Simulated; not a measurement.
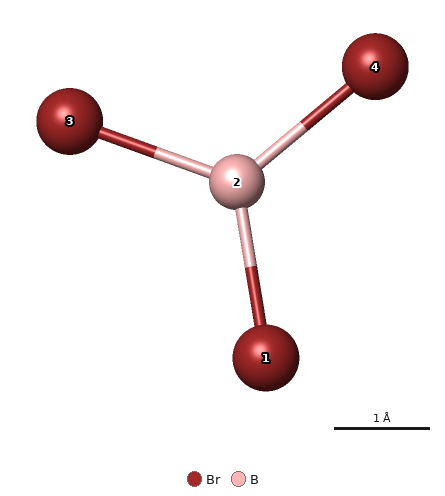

**Figure 1.** The structure as given in the input (ball-and-stick view, seen on its broad side; atoms are numbered from 1 in the order of the input).

Energy and gradient calculation, with input and output: BBr3

- system: BBr3
- method: HSE06/def2-SVP, RKS

The geometry comes from this level: PBE0-D4/def2-TZVP. Figures and captions count atoms from 1; the log counts them from 0 in places.

Output
```
Functional definition: HSE06
  name "HSE06"
  parameter a = 0.25
  parameter omega = 0.11/bohr
  exchange = pbe_x - a*pbe_x_sr(omega) + a*exact_x_sr(omega)
  correlation = pbe_c
1056 factors; integrals over basis functions are off by at most 8.9e-4 eV
66 factors; integrals over basis functions are off by at most 3.1e-7 eV
mean field evaluation 1: about -210767.1534 eV, gradient 9.4e0 eV
mean field evaluation 2: about -210767.0310 eV, gradient 1.1e1 eV
mean field evaluation 4: about -210767.3544 eV, gradient 3.9e-1 eV
mean field evaluation 8: about -210767.3744 eV, gradient 2.5e-2 eV
mean field -210767.37435368 eV, -7745.5581442403 hartree, gradient 3.9e-5 eV, S^2 0.000000; 0 other end points of the search recorded, 0 dependent functions left out
the calculation of the forces begins
reference -210767.37438260 eV, -7745.5581453030 hartree; 55, 55 occupied and 55, 55 virtual orbitals, 1056 factors
Total energy: -210767.37438260 eV, -7745.5581453030 hartree
Atom 0 at    -1.541210    -0.941020     0.579090 Å, force    -0.061711    -0.037703     0.023209 eV/Å
Atom 1 at     0.000010     0.000000    -0.000000 Å, force    -0.000090     0.000083    -0.000090 eV/Å
Atom 2 at     1.704030    -0.448850     0.700740 Å, force     0.068343    -0.018042     0.028141 eV/Å
Atom 3 at    -0.162830     1.389870    -1.279830 Å, force    -0.006543     0.055662    -0.051259 eV/Å
Dipole moment:     0.000013    -0.000002     0.000004 e Å
```

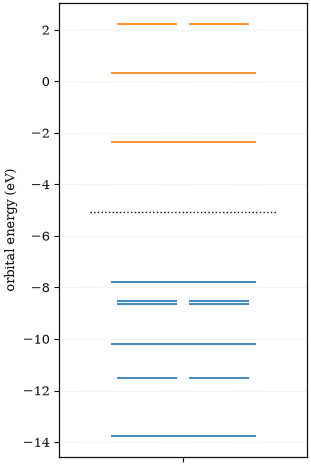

**Figure 2.** Orbital energies near the frontier; the dotted line parts filled from empty levels, and levels within 0.02 eV of each other stand side by side. Highest filled −7.80 eV, lowest empty −2.35 eV, 5.45 eV apart.

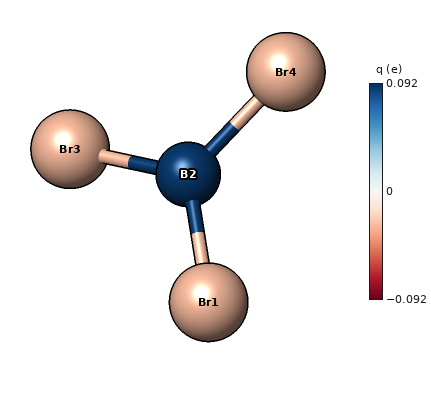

**Figure 3.** Mulliken charges, as the colour of each atom (ball-and-stick view, seen at a tilt; atoms are numbered from 1 in the order of the input). By element: Br −0.03 and B +0.09 e.

This output came from the following input.

Input file
```yaml
basis:
  gaussian:
    orbitals: def2-SVP
crystal:
  periodic: [false, false, false]
  atoms:
    - {symbol: Br, position_ang: [-1.541210, -0.941020, 0.579090]}
    - {symbol: B, position_ang: [0.000010, 0.000000, -0.000000]}
    - {symbol: Br, position_ang: [1.704030, -0.448850, 0.700740]}
    - {symbol: Br, position_ang: [-0.162830, 1.389870, -1.279830]}
hamiltonian:
  xc: hse06
output: {forces: true, orbitals: {seedname: orbitals}}
```

Command:
```bash
dft run molecule.yaml --threads 1 --pin off --max-ram 3480MiB --events-out events.jsonl --progress --plain --runs-dir runs
```

Results in brief

| quantity | value |
| --- | --- |
| outcome | converged |
| total energy | −7745.558145 hartree |
| basis functions | 110 |
| largest force | 0.076 eV/Å |
| SCF solution under orbital rotations | stable |
| HOMO | −7.80 eV |
| LUMO | −2.35 eV |
| dipole moment | 0.00 D |
| hardware | 1 thread of Arm Neoverse V1, 24 GiB of memory available, shared host |
| wall time | 6.6 s |
| peak memory | 0.28 GiB |
